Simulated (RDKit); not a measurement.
**Run report: C₃H₆F₂, geometry relaxation**

- system: C₃H₆F₂, SMILES FCCCF
- method: UFF (RDKit 2026.09.1)

The geometry comes from this level: PBE0-D4/def2-TZVP.

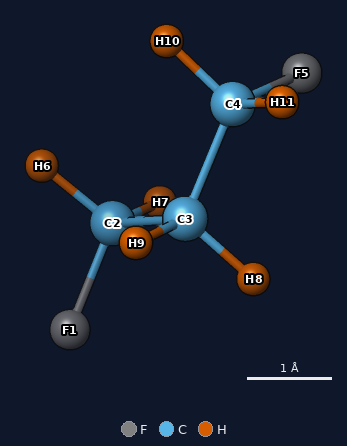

The starting structure (ball-and-stick view, seen at a tilt; atoms are numbered from 1 in the order of the input).

Input file (ff.py):
```python
# UFF minimise with RDKit
import json
import numpy as np
from rdkit import Chem
from rdkit.Chem import AllChem
from rdkit.Chem import rdDetermineBonds

molecule = Chem.MolFromXYZFile("mol.xyz")
rdDetermineBonds.DetermineBonds(molecule, charge=0)
print("perceived SMILES:", Chem.MolToSmiles(Chem.RemoveHs(molecule)))
symbols = [a.GetSymbol() for a in molecule.GetAtoms()]
start = molecule.GetConformer().GetPositions().copy()

ff = AllChem.UFFGetMoleculeForceField(molecule)
e0 = ff.CalcEnergy()
print(f"start   E = {e0:.5f} kcal/mol")
path, flag, n = [], 1, 0
while flag and n < 2000:
    flag = ff.Minimize(maxIts=20, forceTol=0.0001)
    n += 20
    path.append((n, ff.CalcEnergy(), molecule.GetConformer().GetPositions().tolist()))
    print(f"{n:5d}   E = {path[-1][1]:.5f} kcal/mol")
print("converged" if flag == 0 else "iteration limit reached")
final = molecule.GetConformer().GetPositions()
for a, p in zip(symbols, final):
    print(f"{a:<2} {p[0]:11.5f} {p[1]:11.5f} {p[2]:11.5f}")
print(f"energy gained {e0 - path[-1][1]:.4f} kcal/mol")
json.dump(dict(symbols=symbols, start=start.tolist(), start_energy=e0, energy=path[-1][1], final=final.tolist(), path=path, success=flag == 0), open("results.json", "w"))
```

File mol.xyz:
```
11

F     -1.964400     1.432700    -0.107100
C     -0.715300     1.000700     0.300600
C     -0.375000    -0.298800    -0.387800
C      0.967500    -0.838200     0.034700
F      1.975600     0.040200    -0.331200
H     -0.744500     0.875300     1.388600
H      0.008000     1.781800     0.054100
H     -0.388200    -0.154300    -1.471600
H     -1.138100    -1.046200    -0.147100
H      1.026200    -0.968100     1.120800
H      1.173400    -1.798000    -0.445900
```

Machine: 1 thread of Arm Neoverse V2, 24 GiB of memory available, shared host.

Launch command:
```bash
python ff.py
```

Log:
```
perceived SMILES: FCCCF
start   E = 2.56501 kcal/mol
   20   E = 1.43462 kcal/mol
   40   E = 1.43297 kcal/mol
   60   E = 1.43297 kcal/mol
converged
F     -1.97602     1.43666    -0.10308
C     -0.72555     1.00940     0.30419
C     -0.38037    -0.30401    -0.39454
C      0.98671    -0.83018     0.03844
F      1.98436     0.04893    -0.34425
H     -0.73692     0.86648     1.40580
H      0.02063     1.79087     0.04681
H     -0.38319    -0.14942    -1.49526
H     -1.15480    -1.06194    -0.14700
H      1.01753    -0.96663     1.14051
H      1.17282    -1.81306    -0.44352
energy gained 1.1320 kcal/mol
```

Trajectory as extended XYZ (Å, eV, eV/Å), 3 frames, from step=20 to step=60:
```
11
Properties=species:S:1:pos:R:3 step=20 energy=0.06221
F    -1.9753    1.4377   -0.1037
C    -0.7258    1.0097    0.3042
C    -0.3806   -0.3046   -0.3942
C     0.9872   -0.8293    0.0383
F     1.9848    0.0497   -0.3437
H    -0.7367    0.8652    1.4058
H     0.0210    1.7909    0.0468
H    -0.3840   -0.1504   -1.4950
H    -1.1551   -1.0625   -0.1470
H     1.0174   -0.9664    1.1406
H     1.1723   -1.8128   -0.4441
11
Properties=species:S:1:pos:R:3 step=40 energy=0.06214
F    -1.9760    1.4367   -0.1031
C    -0.7255    1.0094    0.3042
C    -0.3804   -0.3041   -0.3945
C     0.9867   -0.8302    0.0385
F     1.9843    0.0490   -0.3443
H    -0.7369    0.8665    1.4058
H     0.0207    1.7908    0.0468
H    -0.3832   -0.1494   -1.4952
H    -1.1549   -1.0620   -0.1471
H     1.0175   -0.9666    1.1405
H     1.1728   -1.8130   -0.4435
11
Properties=species:S:1:pos:R:3 step=60 energy=0.06214
F    -1.9760    1.4367   -0.1031
C    -0.7256    1.0094    0.3042
C    -0.3804   -0.3040   -0.3945
C     0.9867   -0.8302    0.0384
F     1.9844    0.0489   -0.3443
H    -0.7369    0.8665    1.4058
H     0.0206    1.7909    0.0468
H    -0.3832   -0.1494   -1.4953
H    -1.1548   -1.0619   -0.1470
H     1.0175   -0.9666    1.1405
H     1.1728   -1.8131   -0.4435
```

Results in brief:

| quantity | value |
| --- | --- |
| outcome | converged |
| total energy | 0.002284 hartree |
| peak memory | 0.074 GiB |

Timing: the RDKit run behind this (11 atoms in its input) took 0.16 s (wall time) on one thread of Arm Neoverse V2. The machine was shared with other jobs, which can slow a run.
